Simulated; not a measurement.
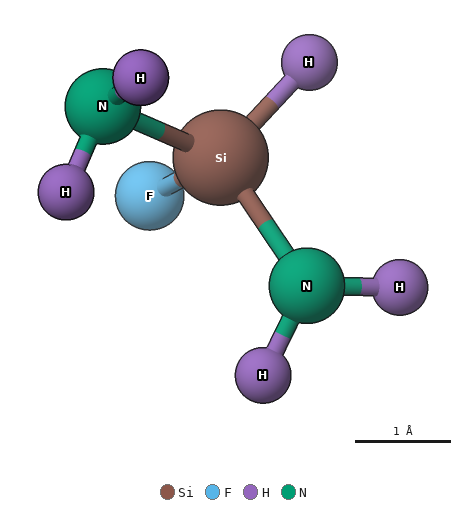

Figure 1. The starting structure (ball-and-stick view, seen at a tilt). Bond lengths as drawn: F–Si 1.62 Å, H–N 1.03 to 1.09 Å, H–Si 1.43 Å and N–Si 1.76 to 1.78 Å.

**Molecular dynamics, with input and output: SiN$_{2}$H$_{5}$F (part 1 of 3)**

- system: SiN$_{2}$H$_{5}$F
- method: RKS PBE0-D4/STO-3G

It belongs to a series of runs on one base structure; here: dynamics from the last frame of an earlier run.

Input:
```yaml
crystal:
  periodic: [false, false, false]
  atoms:
    - { symbol: Si, position_ang: [-0.050569, -0.050441, -0.11487] }
    - { symbol: F, position_ang: [0.007911, 0.19404, 1.487074] }
    - { symbol: H, position_ang: [1.277131, 0.228665, -0.552361] }
    - { symbol: "N", position_ang: [-1.126846, 1.089388, -0.905892] }
    - { symbol: H, position_ang: [-2.032834, 1.298125, -0.416919] }
    - { symbol: H, position_ang: [-0.58085, 1.989838, -1.129057] }
    - { symbol: "N", position_ang: [-0.600537, -1.716684, -0.39085] }
    - { symbol: H, position_ang: [-1.618647, -1.625838, -0.238677] }
    - { symbol: H, position_ang: [-0.666996, -1.988411, -1.439964] }
basis:
  gaussian: { orbitals: STO-3G }
hamiltonian:
  xc: pbe0
  dispersion: d4
md:
  timestep: 1.0
  n_steps: 166
  ensemble: nve
  temperature: 500.0
  initial_velocities: maxwell_boltzmann
  seed: 698148
```

Launch command:
```bash
dft run input.yaml --threads 1 --pin off --max-ram 2048MiB --backend cpu --events-out ev --progress --plain --runs-dir out
```

Output:
```
Engine: dft, aarch64-unknown-linux-gnu
Functional definition: PBE0
  parameter a = 0.25
  parameter kappa = 0.804
  parameter beta = 0.06672455060314922
  exchange = (1 - a)*pbe_x(kappa = kappa, mu = beta*pi^2/3) + a*exact_x
  correlation = pbe_c(beta = beta)
408 factors; integrals over basis functions are off by at most 1.4e-5 eV
mean field evaluation 1: about -13474.6225 eV, gradient 3.0e1 eV
mean field evaluation 2: about -13475.6820 eV, gradient 2.5e1 eV
mean field evaluation 4: about -13477.5375 eV, gradient 5.3e-1 eV
mean field evaluation 8: about -13477.5241 eV, gradient 1.5e-2 eV
mean field -13477.52406433 eV, -495.2898739701 hartree, gradient 3.6e-5 eV, S^2 0.000000; 0 other end points of the search recorded, 0 dependent functions left out
the calculation of the forces begins
reference -13477.52407985 eV, -495.2898745406 hartree; 21, 21 occupied and 8, 8 virtual orbitals, 408 factors
md step     0: t =     0.00 fs  T =   500.0 K  F+E_penalty+E_count = -13477.65093121 eV  E_kin = 0.452410 eV  conserved = -13477.19852121 eV  (19 SCF iters)
these checks for a lower state are left out or cut short: starts, cluster_reference, orbital_swaps, neighbouring_geometries, increment
408 factors; integrals over basis functions are off by at most 1.3e-5 eV
mean field evaluation 16: about -13477.5535 eV, gradient 3.4e-5 eV
mean field -13477.55353505 eV, -495.2909569990 hartree, gradient 1.3e-5 eV, S^2 0.000000; 0 other end points of the search recorded, 0 dependent functions left out
the calculation of the forces begins
reference -13477.55355050 eV, -495.2909575671 hartree; 21, 21 occupied and 8, 8 virtual orbitals, 408 factors
md step     1: t =     1.00 fs  T =   528.1 K  F+E_penalty+E_count = -13477.68051587 eV  E_kin = 0.477817 eV  conserved = -13477.20269894 eV  (24 SCF iters, 3 dispersion substeps)
[... from here on the SCF iterations and repeated set-up lines of each step are left out, up to the last step ...]
md step     2: t =     2.00 fs  T =   484.3 K  F+E_penalty+E_count = -13477.63679580 eV  E_kin = 0.438241 eV  conserved = -13477.19855525 eV  (25 SCF iters, 3 dispersion substeps)
md step     3: t =     3.00 fs  T =   427.9 K  F+E_penalty+E_count = -13477.58068743 eV  E_kin = 0.387200 eV  conserved = -13477.19348741 eV  (25 SCF iters, 3 dispersion substeps)
md step     4: t =     4.00 fs  T =   418.3 K  F+E_penalty+E_count = -13477.57752772 eV  E_kin = 0.378509 eV  conserved = -13477.19901826 eV  (24 SCF iters, 3 dispersion substeps)
md step     5: t =     5.00 fs  T =   395.9 K  F+E_penalty+E_count = -13477.55928696 eV  E_kin = 0.358196 eV  conserved = -13477.20109071 eV  (25 SCF iters, 3 dispersion substeps)
md step     6: t =     6.00 fs  T =   324.0 K  F+E_penalty+E_count = -13477.49031032 eV  E_kin = 0.293173 eV  conserved = -13477.19713707 eV  (25 SCF iters, 3 dispersion substeps)
md step     7: t =     7.00 fs  T =   257.1 K  F+E_penalty+E_count = -13477.42501056 eV  E_kin = 0.232653 eV  conserved = -13477.19235738 eV  (24 SCF iters, 3 dispersion substeps)
md step     8: t =     8.00 fs  T =   269.2 K  F+E_penalty+E_count = -13477.43475470 eV  E_kin = 0.243577 eV  conserved = -13477.19117739 eV  (25 SCF iters, 3 dispersion substeps)
md step     9: t =     9.00 fs  T =   374.0 K  F+E_penalty+E_count = -13477.53479546 eV  E_kin = 0.338428 eV  conserved = -13477.19636759 eV  (25 SCF iters, 3 dispersion substeps)
md step    10: t =    10.00 fs  T =   486.5 K  F+E_penalty+E_count = -13477.64463820 eV  E_kin = 0.440168 eV  conserved = -13477.20446993 eV  (24 SCF iters, 3 dispersion substeps)
md step    11: t =    11.00 fs  T =   500.9 K  F+E_penalty+E_count = -13477.65533722 eV  E_kin = 0.453263 eV  conserved = -13477.20207427 eV  (24 SCF iters, 3 dispersion substeps)
md step    12: t =    12.00 fs  T =   464.3 K  F+E_penalty+E_count = -13477.61252326 eV  E_kin = 0.420081 eV  conserved = -13477.19244275 eV  (25 SCF iters, 3 dispersion substeps)
md step    13: t =    13.00 fs  T =   493.7 K  F+E_penalty+E_count = -13477.64446123 eV  E_kin = 0.446739 eV  conserved = -13477.19772217 eV  (24 SCF iters, 3 dispersion substeps)
md step    14: t =    14.00 fs  T =   537.3 K  F+E_penalty+E_count = -13477.68968683 eV  E_kin = 0.486136 eV  conserved = -13477.20355045 eV  (25 SCF iters, 3 dispersion substeps)
md step    15: t =    15.00 fs  T =   502.9 K  F+E_penalty+E_count = -13477.65623137 eV  E_kin = 0.455040 eV  conserved = -13477.20119108 eV  (21 SCF iters, 3 dispersion substeps)
md step    16: t =    16.00 fs  T =   414.4 K  F+E_penalty+E_count = -13477.57026428 eV  E_kin = 0.374978 eV  conserved = -13477.19528605 eV  (25 SCF iters, 3 dispersion substeps)
md step    17: t =    17.00 fs  T =   360.5 K  F+E_penalty+E_count = -13477.51833817 eV  E_kin = 0.326220 eV  conserved = -13477.19211813 eV  (24 SCF iters, 3 dispersion substeps)
md step    18: t =    18.00 fs  T =   387.7 K  F+E_penalty+E_count = -13477.54667983 eV  E_kin = 0.350765 eV  conserved = -13477.19591486 eV  (24 SCF iters, 3 dispersion substeps)
md step    19: t =    19.00 fs  T =   434.5 K  F+E_penalty+E_count = -13477.59698685 eV  E_kin = 0.393165 eV  conserved = -13477.20382153 eV  (24 SCF iters, 3 dispersion substeps)
md step    20: t =    20.00 fs  T =   401.3 K  F+E_penalty+E_count = -13477.56438241 eV  E_kin = 0.363128 eV  conserved = -13477.20125485 eV  (25 SCF iters, 3 dispersion substeps)
md step    21: t =    21.00 fs  T =   337.4 K  F+E_penalty+E_count = -13477.49598850 eV  E_kin = 0.305322 eV  conserved = -13477.19066694 eV  (25 SCF iters, 3 dispersion substeps)
md step    22: t =    22.00 fs  T =   362.0 K  F+E_penalty+E_count = -13477.52515687 eV  E_kin = 0.327579 eV  conserved = -13477.19757766 eV  (25 SCF iters, 3 dispersion substeps)
md step    23: t =    23.00 fs  T =   402.3 K  F+E_penalty+E_count = -13477.56822476 eV  E_kin = 0.364046 eV  conserved = -13477.20417924 eV  (24 SCF iters, 3 dispersion substeps)
md step    24: t =    24.00 fs  T =   361.4 K  F+E_penalty+E_count = -13477.52619179 eV  E_kin = 0.327037 eV  conserved = -13477.19915453 eV  (26 SCF iters, 3 dispersion substeps)
md step    25: t =    25.00 fs  T =   300.3 K  F+E_penalty+E_count = -13477.46325641 eV  E_kin = 0.271720 eV  conserved = -13477.19153622 eV  (25 SCF iters, 3 dispersion substeps)
md step    26: t =    26.00 fs  T =   331.3 K  F+E_penalty+E_count = -13477.49028030 eV  E_kin = 0.299805 eV  conserved = -13477.19047502 eV  (25 SCF iters, 3 dispersion substeps)
md step    27: t =    27.00 fs  T =   466.1 K  F+E_penalty+E_count = -13477.62058406 eV  E_kin = 0.421772 eV  conserved = -13477.19881195 eV  (25 SCF iters, 3 dispersion substeps)
md step    28: t =    28.00 fs  T =   578.3 K  F+E_penalty+E_count = -13477.73072791 eV  E_kin = 0.523251 eV  conserved = -13477.20747691 eV  (23 SCF iters, 3 dispersion substeps)
md step    29: t =    29.00 fs  T =   567.8 K  F+E_penalty+E_count = -13477.71257811 eV  E_kin = 0.513773 eV  conserved = -13477.19880529 eV  (24 SCF iters, 3 dispersion substeps)
md step    30: t =    30.00 fs  T =   542.8 K  F+E_penalty+E_count = -13477.68462861 eV  E_kin = 0.491126 eV  conserved = -13477.19350308 eV  (24 SCF iters, 3 dispersion substeps)
md step    31: t =    31.00 fs  T =   558.7 K  F+E_penalty+E_count = -13477.71011492 eV  E_kin = 0.505487 eV  conserved = -13477.20462752 eV  (24 SCF iters, 3 dispersion substeps)
md step    32: t =    32.00 fs  T =   490.9 K  F+E_penalty+E_count = -13477.64706869 eV  E_kin = 0.444215 eV  conserved = -13477.20285337 eV  (25 SCF iters, 3 dispersion substeps)
md step    33: t =    33.00 fs  T =   342.9 K  F+E_penalty+E_count = -13477.50478625 eV  E_kin = 0.310258 eV  conserved = -13477.19452778 eV  (21 SCF iters, 3 dispersion substeps)
md step    34: t =    34.00 fs  T =   237.3 K  F+E_penalty+E_count = -13477.40459249 eV  E_kin = 0.214692 eV  conserved = -13477.18990076 eV  (23 SCF iters, 3 dispersion substeps)
md step    35: t =    35.00 fs  T =   247.7 K  F+E_penalty+E_count = -13477.41713970 eV  E_kin = 0.224117 eV  conserved = -13477.19302283 eV  (24 SCF iters, 3 dispersion substeps)
md step    36: t =    36.00 fs  T =   321.1 K  F+E_penalty+E_count = -13477.49284178 eV  E_kin = 0.290564 eV  conserved = -13477.20227779 eV  (24 SCF iters, 3 dispersion substeps)
md step    37: t =    37.00 fs  T =   334.0 K  F+E_penalty+E_count = -13477.50491880 eV  E_kin = 0.302225 eV  conserved = -13477.20269368 eV  (24 SCF iters, 3 dispersion substeps)
md step    38: t =    38.00 fs  T =   304.6 K  F+E_penalty+E_count = -13477.46611752 eV  E_kin = 0.275643 eV  conserved = -13477.19047501 eV  (24 SCF iters, 3 dispersion substeps)
md step    39: t =    39.00 fs  T =   366.1 K  F+E_penalty+E_count = -13477.52917498 eV  E_kin = 0.331246 eV  conserved = -13477.19792858 eV  (24 SCF iters, 3 dispersion substeps)
md step    40: t =    40.00 fs  T =   439.4 K  F+E_penalty+E_count = -13477.60384693 eV  E_kin = 0.397574 eV  conserved = -13477.20627315 eV  (24 SCF iters, 3 dispersion substeps)
md step    41: t =    41.00 fs  T =   404.2 K  F+E_penalty+E_count = -13477.56631392 eV  E_kin = 0.365695 eV  conserved = -13477.20061912 eV  (25 SCF iters, 3 dispersion substeps)
md step    42: t =    42.00 fs  T =   324.1 K  F+E_penalty+E_count = -13477.48640503 eV  E_kin = 0.293235 eV  conserved = -13477.19316970 eV  (24 SCF iters, 3 dispersion substeps)
md step    43: t =    43.00 fs  T =   315.4 K  F+E_penalty+E_count = -13477.47629917 eV  E_kin = 0.285356 eV  conserved = -13477.19094339 eV  (24 SCF iters, 3 dispersion substeps)
md step    44: t =    44.00 fs  T =   408.8 K  F+E_penalty+E_count = -13477.56711382 eV  E_kin = 0.369860 eV  conserved = -13477.19725431 eV  (24 SCF iters, 3 dispersion substeps)
md step    45: t =    45.00 fs  T =   506.9 K  F+E_penalty+E_count = -13477.66444583 eV  E_kin = 0.458626 eV  conserved = -13477.20581939 eV  (25 SCF iters, 3 dispersion substeps)
md step    46: t =    46.00 fs  T =   509.5 K  F+E_penalty+E_count = -13477.66126060 eV  E_kin = 0.461017 eV  conserved = -13477.20024369 eV  (24 SCF iters, 3 dispersion substeps)
md step    47: t =    47.00 fs  T =   486.4 K  F+E_penalty+E_count = -13477.63655401 eV  E_kin = 0.440093 eV  conserved = -13477.19646099 eV  (24 SCF iters, 3 dispersion substeps)
md step    48: t =    48.00 fs  T =   483.5 K  F+E_penalty+E_count = -13477.64125161 eV  E_kin = 0.437460 eV  conserved = -13477.20379186 eV  (25 SCF iters, 3 dispersion substeps)
md step    49: t =    49.00 fs  T =   422.9 K  F+E_penalty+E_count = -13477.58440996 eV  E_kin = 0.382614 eV  conserved = -13477.20179620 eV  (25 SCF iters, 3 dispersion substeps)
md step    50: t =    50.00 fs  T =   306.5 K  F+E_penalty+E_count = -13477.47531835 eV  E_kin = 0.277359 eV  conserved = -13477.19795973 eV  (25 SCF iters, 3 dispersion substeps)
md step    51: t =    51.00 fs  T =   199.0 K  F+E_penalty+E_count = -13477.37289257 eV  E_kin = 0.180044 eV  conserved = -13477.19284861 eV  (21 SCF iters, 3 dispersion substeps)
md step    52: t =    52.00 fs  T =   177.1 K  F+E_penalty+E_count = -13477.35146581 eV  E_kin = 0.160266 eV  conserved = -13477.19119975 eV  (25 SCF iters, 3 dispersion substeps)
md step    53: t =    53.00 fs  T =   256.4 K  F+E_penalty+E_count = -13477.43002971 eV  E_kin = 0.232012 eV  conserved = -13477.19801821 eV  (26 SCF iters, 3 dispersion substeps)
md step    54: t =    54.00 fs  T =   346.5 K  F+E_penalty+E_count = -13477.51590368 eV  E_kin = 0.313539 eV  conserved = -13477.20236447 eV  (25 SCF iters, 3 dispersion substeps)
md step    55: t =    55.00 fs  T =   394.3 K  F+E_penalty+E_count = -13477.55522018 eV  E_kin = 0.356778 eV  conserved = -13477.19844174 eV  (24 SCF iters, 3 dispersion substeps)
md step    56: t =    56.00 fs  T =   433.6 K  F+E_penalty+E_count = -13477.59300945 eV  E_kin = 0.392369 eV  conserved = -13477.20064043 eV  (25 SCF iters, 3 dispersion substeps)
md step    57: t =    57.00 fs  T =   455.2 K  F+E_penalty+E_count = -13477.61221324 eV  E_kin = 0.411845 eV  conserved = -13477.20036817 eV  (25 SCF iters, 3 dispersion substeps)
md step    58: t =    58.00 fs  T =   448.0 K  F+E_penalty+E_count = -13477.60585198 eV  E_kin = 0.405374 eV  conserved = -13477.20047755 eV  (26 SCF iters, 3 dispersion substeps)
md step    59: t =    59.00 fs  T =   410.3 K  F+E_penalty+E_count = -13477.57025991 eV  E_kin = 0.371228 eV  conserved = -13477.19903141 eV  (25 SCF iters, 3 dispersion substeps)
md step    60: t =    60.00 fs  T =   364.8 K  F+E_penalty+E_count = -13477.52498936 eV  E_kin = 0.330093 eV  conserved = -13477.19489678 eV  (24 SCF iters, 3 dispersion substeps)
md step    61: t =    61.00 fs  T =   362.2 K  F+E_penalty+E_count = -13477.52329353 eV  E_kin = 0.327752 eV  conserved = -13477.19554107 eV  (25 SCF iters, 3 dispersion substeps)
md step    62: t =    62.00 fs  T =   397.4 K  F+E_penalty+E_count = -13477.55862848 eV  E_kin = 0.359585 eV  conserved = -13477.19904371 eV  (26 SCF iters, 3 dispersion substeps)
md step    63: t =    63.00 fs  T =   430.4 K  F+E_penalty+E_count = -13477.58855624 eV  E_kin = 0.389455 eV  conserved = -13477.19910093 eV  (26 SCF iters, 3 dispersion substeps)
md step    64: t =    64.00 fs  T =   443.4 K  F+E_penalty+E_count = -13477.60372516 eV  E_kin = 0.401209 eV  conserved = -13477.20251598 eV  (26 SCF iters, 3 dispersion substeps)
md step    65: t =    65.00 fs  T =   403.3 K  F+E_penalty+E_count = -13477.56505451 eV  E_kin = 0.364898 eV  conserved = -13477.20015686 eV  (23 SCF iters, 3 dispersion substeps)
md step    66: t =    66.00 fs  T =   342.5 K  F+E_penalty+E_count = -13477.50549692 eV  E_kin = 0.309866 eV  conserved = -13477.19563120 eV  (26 SCF iters, 3 dispersion substeps)
md step    67: t =    67.00 fs  T =   306.6 K  F+E_penalty+E_count = -13477.47741518 eV  E_kin = 0.277429 eV  conserved = -13477.19998591 eV  (24 SCF iters, 3 dispersion substeps)
md step    68: t =    68.00 fs  T =   256.7 K  F+E_penalty+E_count = -13477.42983467 eV  E_kin = 0.232274 eV  conserved = -13477.19756087 eV  (22 SCF iters, 3 dispersion substeps)
md step    69: t =    69.00 fs  T =   216.3 K  F+E_penalty+E_count = -13477.38821762 eV  E_kin = 0.195699 eV  conserved = -13477.19251893 eV  (26 SCF iters, 3 dispersion substeps)
md step    70: t =    70.00 fs  T =   253.2 K  F+E_penalty+E_count = -13477.42191620 eV  E_kin = 0.229098 eV  conserved = -13477.19281867 eV  (26 SCF iters, 3 dispersion substeps)
md step    71: t =    71.00 fs  T =   368.1 K  F+E_penalty+E_count = -13477.53008965 eV  E_kin = 0.333064 eV  conserved = -13477.19702553 eV  (25 SCF iters, 3 dispersion substeps)
md step    72: t =    72.00 fs  T =   492.1 K  F+E_penalty+E_count = -13477.64830736 eV  E_kin = 0.445295 eV  conserved = -13477.20301259 eV  (25 SCF iters, 3 dispersion substeps)
md step    73: t =    73.00 fs  T =   539.4 K  F+E_penalty+E_count = -13477.69123068 eV  E_kin = 0.488037 eV  conserved = -13477.20319357 eV  (24 SCF iters, 3 dispersion substeps)
md step    74: t =    74.00 fs  T =   519.4 K  F+E_penalty+E_count = -13477.66569574 eV  E_kin = 0.469994 eV  conserved = -13477.19570142 eV  (24 SCF iters, 3 dispersion substeps)
md step    75: t =    75.00 fs  T =   510.0 K  F+E_penalty+E_count = -13477.66213010 eV  E_kin = 0.461492 eV  conserved = -13477.20063813 eV  (25 SCF iters, 3 dispersion substeps)
md step    76: t =    76.00 fs  T =   465.8 K  F+E_penalty+E_count = -13477.62428997 eV  E_kin = 0.421501 eV  conserved = -13477.20278888 eV  (26 SCF iters, 3 dispersion substeps)
md step    77: t =    77.00 fs  T =   357.6 K  F+E_penalty+E_count = -13477.51919105 eV  E_kin = 0.323596 eV  conserved = -13477.19559520 eV  (26 SCF iters, 3 dispersion substeps)
md step    78: t =    78.00 fs  T =   277.0 K  F+E_penalty+E_count = -13477.44207461 eV  E_kin = 0.250645 eV  conserved = -13477.19142924 eV  (24 SCF iters, 3 dispersion substeps)
md step    79: t =    79.00 fs  T =   291.4 K  F+E_penalty+E_count = -13477.45716227 eV  E_kin = 0.263695 eV  conserved = -13477.19346694 eV  (25 SCF iters, 3 dispersion substeps)
md step    80: t =    80.00 fs  T =   369.0 K  F+E_penalty+E_count = -13477.53388496 eV  E_kin = 0.333923 eV  conserved = -13477.19996159 eV  (26 SCF iters, 3 dispersion substeps)
md step    81: t =    81.00 fs  T =   407.2 K  F+E_penalty+E_count = -13477.57364424 eV  E_kin = 0.368453 eV  conserved = -13477.20519172 eV  (25 SCF iters, 3 dispersion substeps)
md step    82: t =    82.00 fs  T =   358.2 K  F+E_penalty+E_count = -13477.51948223 eV  E_kin = 0.324104 eV  conserved = -13477.19537854 eV  (24 SCF iters, 3 dispersion substeps)
md step    83: t =    83.00 fs  T =   352.4 K  F+E_penalty+E_count = -13477.50974533 eV  E_kin = 0.318893 eV  conserved = -13477.19085228 eV  (24 SCF iters, 3 dispersion substeps)
md step    84: t =    84.00 fs  T =   437.3 K  F+E_penalty+E_count = -13477.59937127 eV  E_kin = 0.395700 eV  conserved = -13477.20367150 eV  (24 SCF iters, 3 dispersion substeps)
md step    85: t =    85.00 fs  T =   462.5 K  F+E_penalty+E_count = -13477.62172233 eV  E_kin = 0.418478 eV  conserved = -13477.20324402 eV  (25 SCF iters, 3 dispersion substeps)
md step    86: t =    86.00 fs  T =   410.6 K  F+E_penalty+E_count = -13477.56570330 eV  E_kin = 0.371533 eV  conserved = -13477.19416987 eV  (22 SCF iters, 3 dispersion substeps)
md step    87: t =    87.00 fs  T =   406.1 K  F+E_penalty+E_count = -13477.55785403 eV  E_kin = 0.367461 eV  conserved = -13477.19039320 eV  (25 SCF iters, 3 dispersion substeps)
md step    88: t =    88.00 fs  T =   506.4 K  F+E_penalty+E_count = -13477.65435113 eV  E_kin = 0.458233 eV  conserved = -13477.19611841 eV  (25 SCF iters, 3 dispersion substeps)
md step    89: t =    89.00 fs  T =   619.0 K  F+E_penalty+E_count = -13477.76682285 eV  E_kin = 0.560077 eV  conserved = -13477.20674597 eV  (25 SCF iters, 3 dispersion substeps)
md step    90: t =    90.00 fs  T =   599.4 K  F+E_penalty+E_count = -13477.74829798 eV  E_kin = 0.542341 eV  conserved = -13477.20595700 eV  (24 SCF iters, 3 dispersion substeps)
```

Time and hardware: the PBE0-D4/STO-3G dynamics run behind this (9 atoms in its input) took 3.9 min of wall time on one thread of Arm Neoverse V1, with a peak memory of 0.087 GiB. The host was shared, and the program was a development build.
